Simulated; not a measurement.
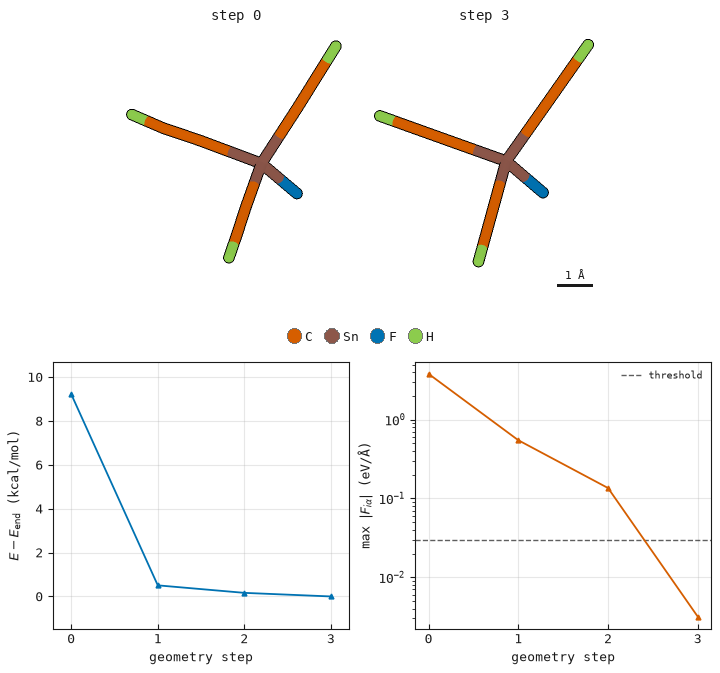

First and last geometry of a relaxation of C₆H₃FSn (coarse preliminary run), with the history of the run. A stick model, seen at a tilt.

The start comes from a force field.

Theory: RKS PBE-D4/def2-SVP. (force threshold 0.03 eV/Å; at most 200 steps)

### What do the curves and the structures tell?

It converged. After 3 geometry steps the energy has fallen by 9.22 kcal/mol. Largest force component: 3.8 eV/Å at the start, 0.0032 eV/Å at the end. The Sn atom moves most after the best rigid fit: 0.17 Å. By element the largest moves are Sn 0.17 Å, H 0.14 Å, C 0.10 Å, F 0.07 Å. Some distances before and after: F–Sn 1.842 → 1.952 Å, C–Sn 2.128 → 2.080 Å, C–H 1.036 → 1.083 Å, C–C 1.202 → 1.227 Å. Among the angles between lasting bonds that change: C–C–H 173.4° → 179.9°, C–Sn–F 111.5° → 106.7°, C–C–H 175.9° → 179.9°. The run took 17 s on 4 threads of Intel Xeon @ 2.50GHz, on a shared host.
